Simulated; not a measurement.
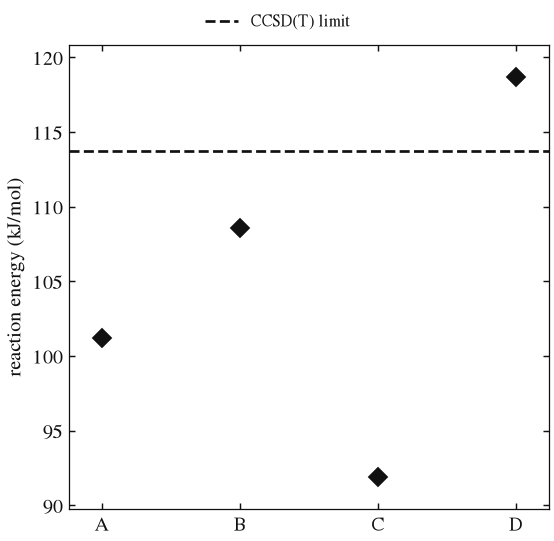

Electronic reaction energy of C₂H₆BCl (CB(C)Cl) + CH₄F₂O₂Sn (C[O][Sn]([OH])([F])[F]) → C₂H₆F₂O₂Sn (C[O][Sn]([F])([F])[O]C) + CH₄BCl (CBCl) (SMILES in brackets) at several levels (functionals in def2-TZVPP unless a basis is named), isolated molecules at PBE0-D4 triple-zeta geometries, minima by their frequencies, no zero-point or thermal terms. The line is frozen-core CCSD(T) at the basis limit (MP2 extrapolated from triple and quadruple zeta, plus CCSD(T) less MP2 in a smaller set). RPA holds a correlation term that converges slowly with the basis, so part of the distance to the limit is basis error. The distance of HF/def2-SVP and MP2/def2-TZVPP to the limit includes basis error. Core potentials past Kr.

The letters stand for CAM-B3LYP, HF/def2-SVP, MP2/def2-TZVPP and RPA. Which is which?

A: RPA (101.2 kJ/mol); B: CAM-B3LYP (108.6 kJ/mol); C: HF/def2-SVP (91.9 kJ/mol); D: MP2/def2-TZVPP (118.7 kJ/mol).

Known limits of this run: outer-core shells are correlated without core-valence functions, which makes the correlated values less sure; spin-orbit coupling is left out, and with Sn it can shift these values; one conformer of each flexible molecule.
